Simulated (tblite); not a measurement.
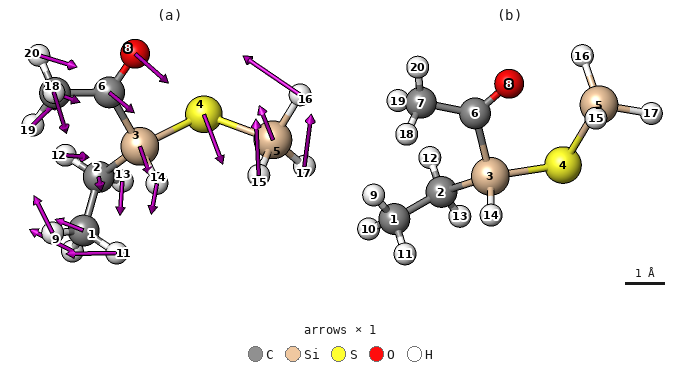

The structure of C4H12OSSi2 before (left) and after (right) a relaxation, at one scale. The purple arrows give the displacements, at their true length.

Style: ball-and-stick. Shown at a tilt.

All numbers below come from tblite, GFN2-xTB geometry optimisation, gas phase. 

> Summarise the run.

H16 moves most after the best rigid fit: 1.97 Å. Largest moves by element: H 1.97 Å, S 1.43 Å, O 1.19 Å, Si 1.04 Å, C 0.88 Å. Some distances before and after: Si5–O8 4.431 → 2.565 Å, Si3–C6 1.842 → 1.927 Å, S4–Si5 2.146 → 2.190 Å, C1–H10 1.132 → 1.088 Å. Bond angles that change, for instance: S4–Si5–H17 109.9° → 97.1°, H15–Si5–H16 110.8° → 122.2°, C6–C7–H20 105.8° → 111.5°. Among other motions, groups turn about Si3–S4 by about 85°, C6–C7 by about 55°, S4–Si5 by about 40°. After 188 geometry steps the energy has fallen by 68.0 kJ/mol.

The GFN2-xTB geometry optimisation behind this (20 atoms in its input) took 2.2 s of wall time on one thread of Arm Neoverse V1, with a peak memory of 0.18 GiB. The host was shared with other jobs.
